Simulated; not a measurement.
# A correction line for r2SCAN-D4/def2-TZVPP: atomisation energy

The atomisation energy (no zero-point term) in kJ/mol of 8 Si-containing radicals: x at r2SCAN-D4/def2-TZVPP, y at CCSD(T)/CBS estimate. Shapes, held fixed at every level: PBE0-D4/def2-TZVP. Flexible molecules stand in one conformer, not always the lowest. Programs: an electronic-structure code.

```
                       molecule  x (kJ/mol)  y (kJ/mol)
                 SiH(NH2)(SiH3)        2667        2664
                  Si(OH)2(SiH3)        3022        3021
                  SiH(CH3)(OH)O        3322        3304
Si2H5O3 (SMILES O[SiH]O[SiH2]O)        3720        3729
                 SiH(CH2)(CH3)F        3730        3710
                  Si(CH3)(NH2)2        3866        3868
                   Si(CH3)2(SH)        3888           ?
    C2H7O2Si (SMILES CO[SiH]OC)        4490        4474
```

Question: Fit y = c + s·x to the known rows and predict y for Si(CH3)2(SH).

Answer: 
1. Means of the 7 rows: x = 3545.29, y = 3538.6.
2. Σ(Δx)² = 2155057, Σ(Δx·Δy) = 2145639, so the slope is 2145639/2155057 = 0.99563.
3. Intercept: 3538.6 − (0.99563) × 3545.29 = 8.8. The largest residual of the fit is 16.
4. Si(CH3)2(SH): 8.8 + 0.99563 × 3888 = 3880 kJ/mol.

CCSD(T)/CBS estimate gives 3856 kJ/mol, so the prediction is off by +24 kJ/mol, more than the largest residual. Uncorrected, r2SCAN-D4/def2-TZVPP misses Si(CH3)2(SH) by +32 kJ/mol, and the other rows by 10 on average. The line removes about 25 % of this miss. Left out in turn, the other rows are missed by 11 kJ/mol on average, worse than no correction. Open shells run unrestricted. The CBS estimate extrapolates MP2 from def2-TZVPP and def2-QZVPP and adds CCSD(T) − MP2 in the triple-zeta set, cores frozen.

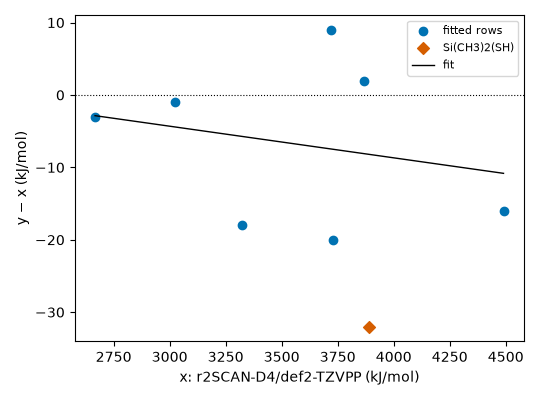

The correction y − x against x, with the fitted line and the withheld molecule.

Time and hardware: 24 timed runs behind this (inputs of 9 to 12 atoms) needed 2.8 s to 16 min of wall time each (median 14 s), on 2 to 4 threads of various AMD EPYC, Arm Neoverse and Intel Xeon processors (where recorded), plus one NVIDIA H100 GPU for 4 of the runs. Some hosts and some GPUs were shared with other jobs. The program was a development build.
